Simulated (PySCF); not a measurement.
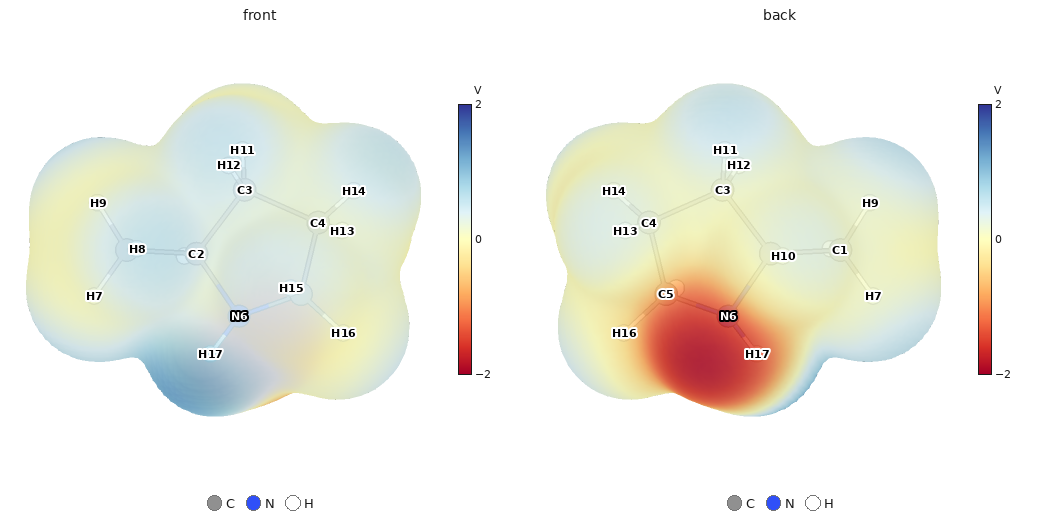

Figure 1: C$_{5}$H$_{11}$N (SMILES C[C@H]1CCCN1). The electrostatic potential painted on the density surface at 0.002 e/bohr³, seen from the front and from behind; the colour scale runs from red (negative) to blue (positive).

Geometry: GFN2-xTB, coordinate held.

Computed with PySCF, PBE0/pcSseg-1, SCF density, gas phase, non-relativistic.

Input

```
{"job": {"kind": "nmr", "xc": "PBE0", "basis": "pcSseg-1", "every": 2, "pop": false}, "charge": 0, "multiplicity": 1}
C      1.923473     0.040064     0.549736
C      0.764816     0.161457    -0.439054
C     -0.129842    -1.092236    -0.435952
C     -1.549368    -0.530921    -0.479419
C     -1.402191     0.751388     0.331199
N     -0.136180     1.278399    -0.145933
H      2.531769     0.942505     0.535395
H      1.546435    -0.111303     1.560341
H      2.556530    -0.804174     0.286126
H      1.179951     0.331323    -1.442430
H      0.085559    -1.753941    -1.272335
H      0.021313    -1.649561     0.490404
H     -1.823855    -0.281807    -1.503962
H     -2.289579    -1.212462    -0.065335
H     -1.401724     0.519018     1.409749
H     -2.197588     1.474181     0.136154
H      0.277523     1.944466     0.495112
```

Run with:

```sh
OMP_NUM_THREADS=1 python ens_run.py task.json out
```

Which sites attract a positive test charge, and which a negative one?

A positive charge is drawn to the negative regions and a negative charge to the positive ones. The most negative region (about −1.8 V) lies over N6, the most positive (about +1.2 V) over H17. N6 is a likely acceptor of a hydrogen bond.

How polar is the molecule by this calculation?

Its dipole moment is 1.05 D.

Cost: the PBE0/pcSseg-1 NMR shielding run behind this (17 atoms in its input) took 23 s on one thread of Intel Xeon Platinum 8488C, with a peak memory of 0.72 GiB. The host was shared, so the time is rough.
